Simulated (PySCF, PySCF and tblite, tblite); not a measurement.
# C₆H₁₁BSe: a path driven as ring inversion, and NMR exchange, part 2 of 4

PySCF and tblite. Atoms count from 0.

## 11. Shieldings, start: PBE0/pcSseg-1

Job settings and geometry (Å):

```
{"job": {"kind": "nmr", "xc": "PBE0", "basis": "pcSseg-1", "pop": false}, "charge": 0, "multiplicity": 1}
B     -0.194361    -1.735672     0.942217
C     -0.442902    -0.961457    -0.406079
C      0.835937    -0.453589    -1.110200
C      1.818386     0.193824    -0.185505
C      1.706453     1.424537     0.290518
Se     0.182458     2.532174    -0.028933
C     -1.205566     1.270709     0.593961
C     -1.526969     0.126210    -0.352997
H      0.800386    -2.326509     1.103123
H     -1.033144    -1.785400     1.755270
H     -0.855217    -1.746490    -1.062143
H      1.326400    -1.291486    -1.607743
H      0.547422     0.277995    -1.873267
H      2.684420    -0.393215     0.092700
H      2.464587     1.879285     0.912014
H     -0.870101     0.896288     1.562499
H     -2.085615     1.901651     0.737418
H     -2.462241    -0.329701    -0.014901
H     -1.700137     0.530096    -1.355413
```

Log:

```text
coarse grid: 70784 points
cycle   1  E = -2660.6652570251  dE = -1.411e-01  |g| = 7.441e-01  |ddm| = 4.088e+00
cycle   2  E = -2660.6578454606  dE =  7.412e-03  |g| = 5.722e-01  |ddm| = 7.579e-01
cycle   3  E = -2660.7024750402  dE = -4.463e-02  |g| = 1.844e-01  |ddm| = 6.300e-01
cycle   4  E = -2660.7108636830  dE = -8.389e-03  |g| = 4.444e-02  |ddm| = 2.460e-01
cycle   5  E = -2660.7113046813  dE = -4.410e-04  |g| = 1.752e-02  |ddm| = 5.026e-02
cycle   6  E = -2660.7113820181  dE = -7.734e-05  |g| = 2.379e-03  |ddm| = 1.636e-02
cycle   7  E = -2660.7113831899  dE = -1.172e-06  |g| = 1.133e-03  |ddm| = 3.333e-03
final grid: 150624 points
cycle   8  E = -2660.7113493673  dE =  1.394e-07  |g| = 1.554e-03  |ddm| = 4.106e-03
cycle   9  E = -2660.7113486799  dE =  6.874e-07  |g| = 2.252e-03  |ddm| = 3.587e-03
cycle  10  E = -2660.7113499787  dE = -1.299e-06  |g| = 2.465e-04  |ddm| = 2.141e-03
cycle  11  E = -2660.7113499933  dE = -1.463e-08  |g| = 2.305e-05  |ddm| = 1.954e-04
cycle  12  E = -2660.7113499934  dE = -1.173e-10  |g| = 1.044e-05  |ddm| = 4.052e-05
converged SCF energy = -2660.7113499934

GIAO shielding tensors (ppm)
atom      isotropic    diamagn.    paramagn.     s11        s22        s33       span
  0 B        9.142     192.160    -183.018    -73.326    -25.368    126.121    199.446
  1 C      140.569     249.144    -108.575    105.577    145.762    170.368     64.791
  2 C      147.687     246.116     -98.429    135.313    148.507    159.241     23.928
  3 C       33.356     254.144    -220.787    -87.401     36.778    150.691    238.092
  4 C       46.553     252.964    -206.411    -57.975     57.432    140.201    198.176
  5 Se    1549.512    2997.699   -1448.186   1253.150   1431.852   1963.535    710.386
  6 C      142.606     245.642    -103.036    131.817    137.227    158.774     26.956
  7 C      141.088     245.489    -104.401    131.248    139.383    152.634     21.387
  8 H       23.491      30.160      -6.669     14.551     26.260     29.661     15.110
  9 H       23.685      30.006      -6.321     14.487     26.584     29.985     15.498
 10 H       30.421      30.729      -0.309     23.760     30.684     36.819     13.060
 11 H       28.709      30.198      -1.488     24.155     27.059     34.915     10.760
 12 H       28.837      29.939      -1.102     25.724     29.089     31.697      5.973
 13 H       24.310      30.353      -6.043     22.278     23.868     26.784      4.506
 14 H       24.719      29.975      -5.256     20.689     24.591     28.875      8.186
 15 H       29.686      29.798      -0.111     23.210     29.118     36.731     13.521
 16 H       28.890      29.140      -0.249     22.496     27.769     36.407     13.911
 17 H       28.647      30.204      -1.557     23.544     27.050     35.346     11.802
 18 H       29.455      30.361      -0.907     26.613     28.335     33.415      6.802
```

Wall time 31 s (1 thread of Arm Neoverse V2, shared host); peak memory 1 GiB.

In short: HOMO -6.15 eV, LUMO -1.46 eV; dipole 1.58 D.

## 12. Shieldings, saddle of leg 1: PBE0/pcSseg-1

Job settings and geometry (Å):

```
{"job": {"kind": "nmr", "xc": "PBE0", "basis": "pcSseg-1", "pop": false}, "charge": 0, "multiplicity": 1}
B     -0.740728    -1.887584     0.837244
C     -0.423750    -0.938333    -0.382343
C      1.074143    -0.761673    -0.741053
C      1.734786     0.584591    -0.755339
C      1.565944     1.717818    -0.084475
Se     0.303109     2.333883     1.184616
C     -1.156262     1.028766     1.031318
C     -1.236764     0.363080    -0.335415
H      0.086876    -2.558323     1.318160
H     -1.845551    -1.983360     1.209732
H     -0.852214    -1.512451    -1.220989
H      1.672073    -1.380441    -0.062974
H      1.234118    -1.179115    -1.739777
H      2.592098     0.587072    -1.423063
H      2.271212     2.523695    -0.256244
H     -1.023511     0.278908     1.815505
H     -2.056939     1.607946     1.248139
H     -2.285222     0.119940    -0.526471
H     -0.913419     1.055581    -1.116571
```

Log:

```text
coarse grid: 70784 points
cycle   1  E = -2660.6515032106  dE = -1.263e-01  |g| = 7.438e-01  |ddm| = 4.128e+00
cycle   2  E = -2660.6424509630  dE =  9.052e-03  |g| = 5.799e-01  |ddm| = 7.829e-01
cycle   3  E = -2660.6881868570  dE = -4.574e-02  |g| = 1.886e-01  |ddm| = 6.463e-01
cycle   4  E = -2660.6970670331  dE = -8.880e-03  |g| = 4.527e-02  |ddm| = 2.584e-01
cycle   5  E = -2660.6975545401  dE = -4.875e-04  |g| = 1.742e-02  |ddm| = 5.555e-02
cycle   6  E = -2660.6976289044  dE = -7.436e-05  |g| = 2.684e-03  |ddm| = 1.578e-02
cycle   7  E = -2660.6976304402  dE = -1.536e-06  |g| = 1.214e-03  |ddm| = 3.739e-03
final grid: 150624 points
cycle   8  E = -2660.6976043747  dE =  2.475e-07  |g| = 1.701e-03  |ddm| = 4.425e-03
cycle   9  E = -2660.6976034493  dE =  9.255e-07  |g| = 2.519e-03  |ddm| = 4.182e-03
cycle  10  E = -2660.6976051270  dE = -1.678e-06  |g| = 2.945e-04  |ddm| = 2.510e-03
cycle  11  E = -2660.6976051480  dE = -2.104e-08  |g| = 2.497e-05  |ddm| = 2.408e-04
cycle  12  E = -2660.6976051482  dE = -1.969e-10  |g| = 1.045e-05  |ddm| = 4.729e-05
converged SCF energy = -2660.6976051482

GIAO shielding tensors (ppm)
atom      isotropic    diamagn.    paramagn.     s11        s22        s33       span
  0 B        6.069     192.221    -186.151    -74.624    -23.140    115.973    190.597
  1 C      136.729     248.363    -111.634    105.723    134.273    170.192     64.470
  2 C      147.233     245.048     -97.815    121.877    152.771    167.052     45.175
  3 C       49.724     251.876    -202.152    -56.014     58.869    146.316    202.330
  4 C       55.617     252.613    -196.996    -45.691     74.280    138.263    183.954
  5 Se    1491.275    2995.958   -1504.684   1134.862   1436.287   1902.676    767.814
  6 C      143.445     247.884    -104.438    121.954    143.660    164.721     42.766
  7 C      152.455     245.811     -93.355    145.271    149.615    162.479     17.208
  8 H       23.805      29.964      -6.159     15.115     27.279     29.022     13.907
  9 H       23.356      29.947      -6.591     14.242     26.040     29.787     15.545
 10 H       29.870      30.959      -1.089     22.244     31.196     36.171     13.928
 11 H       28.143      29.933      -1.790     23.720     26.196     34.514     10.794
 12 H       28.513      29.810      -1.297     23.460     27.930     34.148     10.689
 13 H       25.418      28.252      -2.835     21.915     25.494     28.844      6.929
 14 H       25.639      28.302      -2.664     21.214     25.694     30.008      8.795
 15 H       29.555      30.674      -1.119     23.766     29.244     35.655     11.889
 16 H       28.557      29.568      -1.011     22.509     27.783     35.379     12.871
 17 H       28.930      30.538      -1.608     23.271     27.712     35.806     12.535
 18 H       29.129      30.860      -1.731     26.525     28.934     31.929      5.404
```

Run time: 40 s. Hardware: 1 thread of Arm Neoverse V2, shared host; peak memory 0.94 GiB.

In short: HOMO -5.82 eV, LUMO -1.52 eV; dipole 1.72 D.

The fields below are evaluated on a grid from the run's orbitals.

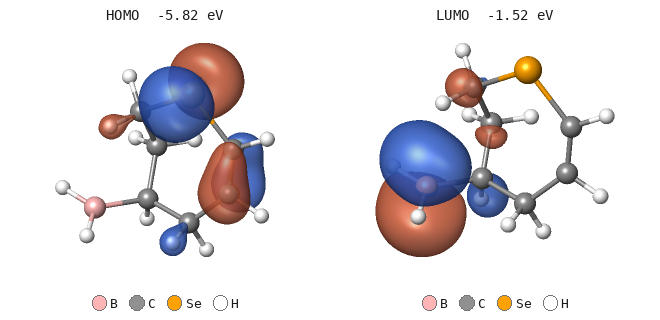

PBE0/pcSseg-1 orbitals near the gap, drawn at the value that encloses 70 % of each; the two colours are the two signs.

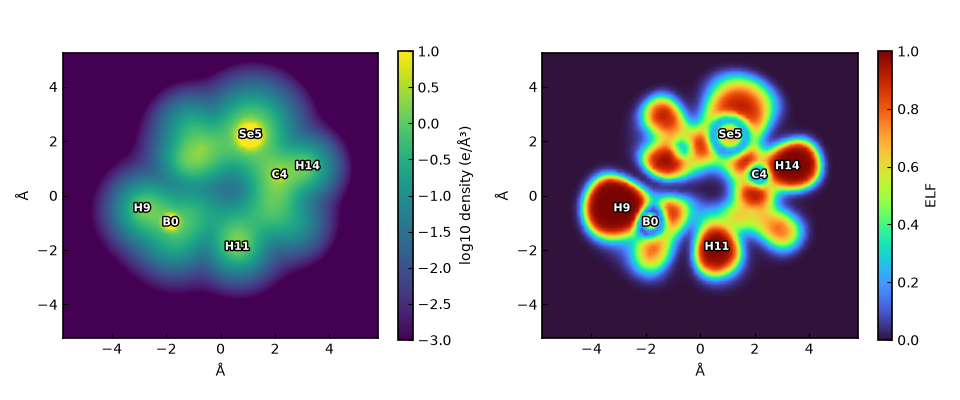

Density (left) and ELF (right) in a plane through or near 6 of the atoms.

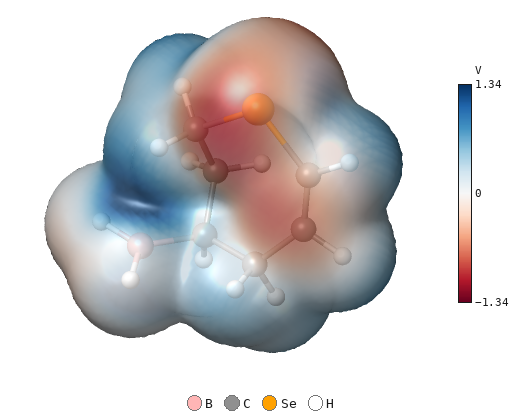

The potential that a unit positive charge feels on the 0.002 e/bohr³ surface, from -0.94 V near Se5 to 1.34 V near B0.

## 13. Shieldings, end: PBE0/pcSseg-1

Job settings and geometry (Å):

```
{"job": {"kind": "nmr", "xc": "PBE0", "basis": "pcSseg-1", "pop": false}, "charge": 0, "multiplicity": 1}
B     -1.066264    -2.229927    -0.480549
C     -0.466375    -0.787417    -0.286563
C      1.059424    -0.745943    -0.031648
C      1.762871     0.381836    -0.716658
C      1.797693     1.626540    -0.264994
Se     0.812080     2.185993     1.275782
C     -0.963452     1.565400     0.659166
C     -1.225165     0.068793     0.740777
H     -0.402790    -3.092306    -0.906140
H     -2.197013    -2.427992    -0.261824
H     -0.641307    -0.331058    -1.276435
H      1.216381    -0.648142     1.047265
H      1.510494    -1.684556    -0.354135
H      2.279378     0.144944    -1.639076
H      2.357211     2.411800    -0.752991
H     -1.664716     2.101253     1.302858
H     -1.072971     1.933169    -0.362909
H     -0.983788    -0.285547     1.746122
H     -2.299142    -0.076615     0.593735
```

Log:

```text
coarse grid: 70784 points
cycle   1  E = -2660.6643896361  dE = -1.502e-01  |g| = 7.422e-01  |ddm| = 4.085e+00
cycle   2  E = -2660.6604992921  dE =  3.890e-03  |g| = 5.567e-01  |ddm| = 7.499e-01
cycle   3  E = -2660.7017714265  dE = -4.127e-02  |g| = 1.767e-01  |ddm| = 6.096e-01
cycle   4  E = -2660.7093924848  dE = -7.621e-03  |g| = 4.444e-02  |ddm| = 2.435e-01
cycle   5  E = -2660.7098508787  dE = -4.584e-04  |g| = 1.666e-02  |ddm| = 5.120e-02
cycle   6  E = -2660.7099202559  dE = -6.938e-05  |g| = 2.580e-03  |ddm| = 1.558e-02
cycle   7  E = -2660.7099217028  dE = -1.447e-06  |g| = 1.098e-03  |ddm| = 3.828e-03
final grid: 150624 points
cycle   8  E = -2660.7099217132  dE =  2.052e-07  |g| = 1.515e-03  |ddm| = 3.341e-03
cycle   9  E = -2660.7099209332  dE =  7.800e-07  |g| = 2.297e-03  |ddm| = 3.686e-03
cycle  10  E = -2660.7099223013  dE = -1.368e-06  |g| = 2.622e-04  |ddm| = 2.169e-03
cycle  11  E = -2660.7099223178  dE = -1.650e-08  |g| = 2.423e-05  |ddm| = 2.105e-04
cycle  12  E = -2660.7099223180  dE = -1.410e-10  |g| = 8.634e-06  |ddm| = 4.179e-05
converged SCF energy = -2660.7099223180

GIAO shielding tensors (ppm)
atom      isotropic    diamagn.    paramagn.     s11        s22        s33       span
  0 B        5.458     191.380    -185.922    -67.634    -26.852    110.859    178.493
  1 C      139.692     249.061    -109.369    100.566    139.294    179.216     78.651
  2 C      146.512     246.779    -100.267    132.290    147.090    160.156     27.866
  3 C       33.548     253.227    -219.679    -89.437     39.136    150.946    240.384
  4 C       47.416     252.734    -205.318    -56.726     59.320    139.654    196.380
  5 Se    1573.709    2997.907   -1424.198   1255.472   1477.547   1988.107    732.636
  6 C      144.790     244.206     -99.417    133.774    140.666    159.928     26.155
  7 C      143.791     245.818    -102.027    134.866    140.657    155.851     20.986
  8 H       23.762      29.900      -6.138     15.406     27.375     28.505     13.100
  9 H       23.861      29.716      -5.856     15.450     27.206     28.926     13.477
 10 H       31.302      31.669      -0.367     27.524     30.831     35.551      8.028
 11 H       28.622      29.880      -1.257     24.838     29.712     31.316      6.479
 12 H       28.629      31.174      -2.545     23.904     26.287     35.696     11.792
 13 H       24.534      29.881      -5.347     22.052     24.284     27.268      5.216
 14 H       24.597      29.755      -5.157     20.689     24.546     28.558      7.869
 15 H       28.980      28.841       0.139     22.277     27.999     36.663     14.386
 16 H       29.226      29.325      -0.099     23.304     28.565     35.810     12.506
 17 H       29.599      30.515      -0.916     26.433     28.346     34.017      7.584
 18 H       28.742      30.813      -2.070     23.129     26.775     36.323     13.194
```

It took 33 s on 1 thread of Arm Neoverse V2, shared host; peak memory 0.91 GiB.

This run: HOMO -6.13 eV, LUMO -1.52 eV; dipole 1.49 D.

## 14. Single-point energy, minimum 1: PBE0/pcSseg-1

Job settings and geometry (Å):

```
{"job": {"kind": "sp", "xc": "PBE0", "basis": "pcSseg-1", "pop": false}, "charge": 0, "multiplicity": 1}
B     -0.911308    -2.161807     0.343879
C     -0.380346    -0.897229    -0.431117
C      1.125876    -0.643867    -0.189983
C      1.629849     0.569802    -0.898151
C      1.510514     1.797127    -0.409907
Se     0.623581     2.227171     1.223994
C     -0.951100     1.003945     1.152825
C     -1.193605     0.388890    -0.214985
H     -0.223735    -3.100406     0.453303
H     -1.996616    -2.185538     0.776683
H     -0.490440    -1.162157    -1.494986
H      1.289345    -0.503576     0.882640
H      1.689457    -1.522317    -0.505561
H      2.098576     0.426847    -1.863269
H      1.911648     2.666528    -0.911409
H     -0.813736     0.232669     1.912723
H     -1.785991     1.642443     1.448201
H     -2.256682     0.152833    -0.305665
H     -0.959327     1.124919    -0.989648
```

Log:

```text
coarse grid: 70784 points
cycle   1  E = -2660.6628949721  dE = -1.377e-01  |g| = 7.427e-01  |ddm| = 4.079e+00
cycle   2  E = -2660.6552382597  dE =  7.657e-03  |g| = 5.714e-01  |ddm| = 7.575e-01
cycle   3  E = -2660.6985959696  dE = -4.336e-02  |g| = 1.939e-01  |ddm| = 6.349e-01
cycle   4  E = -2660.7079113989  dE = -9.315e-03  |g| = 4.926e-02  |ddm| = 2.598e-01
cycle   5  E = -2660.7084698604  dE = -5.585e-04  |g| = 1.821e-02  |ddm| = 5.448e-02
cycle   6  E = -2660.7085533121  dE = -8.345e-05  |g| = 2.501e-03  |ddm| = 1.735e-02
cycle   7  E = -2660.7085546855  dE = -1.373e-06  |g| = 1.150e-03  |ddm| = 3.713e-03
final grid: 150624 points
cycle   8  E = -2660.7085385701  dE =  1.339e-07  |g| = 1.502e-03  |ddm| = 3.721e-03
cycle   9  E = -2660.7085379633  dE =  6.068e-07  |g| = 2.141e-03  |ddm| = 3.685e-03
cycle  10  E = -2660.7085391424  dE = -1.179e-06  |g| = 2.565e-04  |ddm| = 2.166e-03
cycle  11  E = -2660.7085391585  dE = -1.603e-08  |g| = 2.501e-05  |ddm| = 2.069e-04
cycle  12  E = -2660.7085391586  dE = -1.583e-10  |g| = 9.024e-06  |ddm| = 4.206e-05
converged SCF energy = -2660.7085391586
```

Run time: 16 s. Hardware: 1 thread of Arm Neoverse V2, shared host; peak memory 0.85 GiB.

In short: HOMO -5.96 eV, LUMO -1.59 eV; dipole 1.72 D.

**Single-point energy, minimum 2: PBE0/pcSseg-1**

Job settings and geometry (Å):

```
{"job": {"kind": "sp", "xc": "PBE0", "basis": "pcSseg-1", "pop": false}, "charge": 0, "multiplicity": 1}
B     -1.001233    -2.144077    -0.727895
C     -0.435008    -0.740509    -0.311144
C      1.018441    -0.729708     0.199535
C      1.875748     0.387607    -0.321192
C      1.526521     1.593974    -0.749350
Se    -0.196131     2.407228    -0.703874
C     -0.862251     1.468987     0.895845
C     -1.372277     0.068529     0.596535
H     -0.278990    -2.989649    -1.087351
H     -2.154574    -2.332063    -0.727853
H     -0.425614    -0.214153    -1.283805
H      1.019459    -0.714421     1.294574
H      1.507773    -1.661754    -0.092781
H      2.931919     0.144685    -0.367304
H      2.269223     2.265183    -1.159738
H     -0.021182     1.461034     1.590573
H     -1.652352     2.097324     1.310683
H     -1.507571    -0.455446     1.547440
H     -2.349181     0.136027     0.113525
```

Log:

```text
coarse grid: 70784 points
cycle   1  E = -2660.6648239429  dE = -1.257e-01  |g| = 7.481e-01  |ddm| = 4.101e+00
cycle   2  E = -2660.6572255498  dE =  7.598e-03  |g| = 5.795e-01  |ddm| = 7.888e-01
cycle   3  E = -2660.7027080431  dE = -4.548e-02  |g| = 1.841e-01  |ddm| = 6.542e-01
cycle   4  E = -2660.7110656044  dE = -8.358e-03  |g| = 4.589e-02  |ddm| = 2.610e-01
cycle   5  E = -2660.7115675590  dE = -5.020e-04  |g| = 1.730e-02  |ddm| = 5.660e-02
cycle   6  E = -2660.7116417136  dE = -7.415e-05  |g| = 2.643e-03  |ddm| = 1.600e-02
cycle   7  E = -2660.7116431716  dE = -1.458e-06  |g| = 1.175e-03  |ddm| = 3.708e-03
final grid: 150624 points
cycle   8  E = -2660.7116659075  dE =  1.522e-07  |g| = 1.597e-03  |ddm| = 4.200e-03
cycle   9  E = -2660.7116651001  dE =  8.074e-07  |g| = 2.371e-03  |ddm| = 3.872e-03
cycle  10  E = -2660.7116665648  dE = -1.465e-06  |g| = 2.853e-04  |ddm| = 2.285e-03
cycle  11  E = -2660.7116665846  dE = -1.985e-08  |g| = 2.361e-05  |ddm| = 2.421e-04
cycle  12  E = -2660.7116665848  dE = -1.555e-10  |g| = 1.131e-05  |ddm| = 4.926e-05
converged SCF energy = -2660.7116665848
```

It took 16 s on 1 thread of Arm Neoverse V2, shared host; peak memory 0.84 GiB.

This run: HOMO -5.97 eV, LUMO -1.35 eV; dipole 1.37 D.

## 15. Single-point energy, saddle of leg 3: PBE0/pcSseg-1

Job settings and geometry (Å):

```
{"job": {"kind": "sp", "xc": "PBE0", "basis": "pcSseg-1", "pop": false}, "charge": 0, "multiplicity": 1}
B     -1.158747    -2.064861    -0.719823
C     -0.421822    -0.742515    -0.309576
C      1.088836    -0.899999    -0.081845
C      1.936524     0.330221    -0.172923
C      1.625391     1.578244    -0.489117
Se    -0.096772     2.312388    -0.886830
C     -1.117163     1.583712     0.636586
C     -1.068245     0.061659     0.830284
H     -0.578083    -2.908561    -1.283506
H     -2.303737    -2.189349    -0.521470
H     -0.542947    -0.152129    -1.237183
H      1.254329    -1.357147     0.900296
H      1.491259    -1.604724    -0.817628
H      2.984465     0.130013     0.031338
H      2.403959     2.325743    -0.569627
H     -0.748140     2.109068     1.519516
H     -2.135518     1.926865     0.441443
H     -0.521233    -0.154355     1.750449
H     -2.092355    -0.284271     0.979617
```

Log:

```text
coarse grid: 70784 points
cycle   1  E = -2660.6589667723  dE = -1.393e-01  |g| = 7.438e-01  |ddm| = 4.133e+00
cycle   2  E = -2660.6545821649  dE =  4.385e-03  |g| = 5.617e-01  |ddm| = 7.695e-01
cycle   3  E = -2660.6965486771  dE = -4.197e-02  |g| = 1.730e-01  |ddm| = 6.264e-01
cycle   4  E = -2660.7038624370  dE = -7.314e-03  |g| = 3.808e-02  |ddm| = 2.422e-01
cycle   5  E = -2660.7042065234  dE = -3.441e-04  |g| = 1.494e-02  |ddm| = 4.891e-02
cycle   6  E = -2660.7042611657  dE = -5.464e-05  |g| = 2.655e-03  |ddm| = 1.377e-02
cycle   7  E = -2660.7042626370  dE = -1.471e-06  |g| = 1.082e-03  |ddm| = 3.577e-03
final grid: 150624 points
cycle   8  E = -2660.7042873214  dE =  1.956e-07  |g| = 1.545e-03  |ddm| = 3.943e-03
cycle   9  E = -2660.7042864168  dE =  9.046e-07  |g| = 2.414e-03  |ddm| = 3.917e-03
cycle  10  E = -2660.7042879392  dE = -1.522e-06  |g| = 2.779e-04  |ddm| = 2.321e-03
cycle  11  E = -2660.7042879575  dE = -1.831e-08  |g| = 2.305e-05  |ddm| = 2.319e-04
cycle  12  E = -2660.7042879577  dE = -1.446e-10  |g| = 1.020e-05  |ddm| = 4.505e-05
converged SCF energy = -2660.7042879577
```

Wall time 16 s (1 thread of Arm Neoverse V2, shared host); peak memory 0.86 GiB.

This run: HOMO -5.96 eV, LUMO -1.34 eV; dipole 1.48 D.

**Single-point energy, minimum 3: PBE0/pcSseg-1**

Job settings and geometry (Å):

```
{"job": {"kind": "sp", "xc": "PBE0", "basis": "pcSseg-1", "pop": false}, "charge": 0, "multiplicity": 1}
B     -1.275814    -1.948312    -0.659497
C     -0.395638    -0.706049    -0.285186
C      1.111820    -0.962999    -0.195858
C      1.965141     0.266661    -0.194742
C      1.654215     1.552717    -0.298457
Se     0.010468     2.505385    -0.535284
C     -1.346958     1.498665     0.511298
C     -0.852561     0.129684     0.925688
H     -0.831699    -2.801486    -1.323791
H     -2.395605    -1.997415    -0.327647
H     -0.530832    -0.076351    -1.184026
H      1.328869    -1.537539     0.711550
H      1.433573    -1.581693    -1.040016
H      3.023479     0.042158    -0.100674
H      2.458736     2.278630    -0.325755
H     -1.594095     2.119570     1.375244
H     -2.224864     1.424988    -0.133985
H     -0.021304     0.248811     1.624459
H     -1.659263    -0.372957     1.465224
```

Log:

```text
coarse grid: 70784 points
cycle   1  E = -2660.6599103590  dE = -1.342e-01  |g| = 7.408e-01  |ddm| = 4.096e+00
cycle   2  E = -2660.6552097456  dE =  4.701e-03  |g| = 5.588e-01  |ddm| = 7.469e-01
cycle   3  E = -2660.6965803279  dE = -4.137e-02  |g| = 1.782e-01  |ddm| = 6.164e-01
cycle   4  E = -2660.7044427745  dE = -7.862e-03  |g| = 4.195e-02  |ddm| = 2.486e-01
cycle   5  E = -2660.7048653434  dE = -4.226e-04  |g| = 1.666e-02  |ddm| = 5.266e-02
cycle   6  E = -2660.7049334619  dE = -6.812e-05  |g| = 2.543e-03  |ddm| = 1.528e-02
cycle   7  E = -2660.7049348103  dE = -1.348e-06  |g| = 1.151e-03  |ddm| = 3.670e-03
final grid: 150624 points
cycle   8  E = -2660.7049996458  dE =  1.968e-07  |g| = 1.593e-03  |ddm| = 3.886e-03
cycle   9  E = -2660.7049988100  dE =  8.359e-07  |g| = 2.375e-03  |ddm| = 4.043e-03
cycle  10  E = -2660.7050003069  dE = -1.497e-06  |g| = 3.011e-04  |ddm| = 2.413e-03
cycle  11  E = -2660.7050003287  dE = -2.183e-08  |g| = 2.128e-05  |ddm| = 2.365e-04
cycle  12  E = -2660.7050003289  dE = -1.169e-10  |g| = 1.019e-05  |ddm| = 4.592e-05
converged SCF energy = -2660.7050003289
```

Run time: 16 s. Hardware: 1 thread of Arm Neoverse V2, shared host; peak memory 0.85 GiB.

In short: HOMO -5.86 eV, LUMO -1.43 eV; dipole 1.42 D.

[end of part 2 of 4]
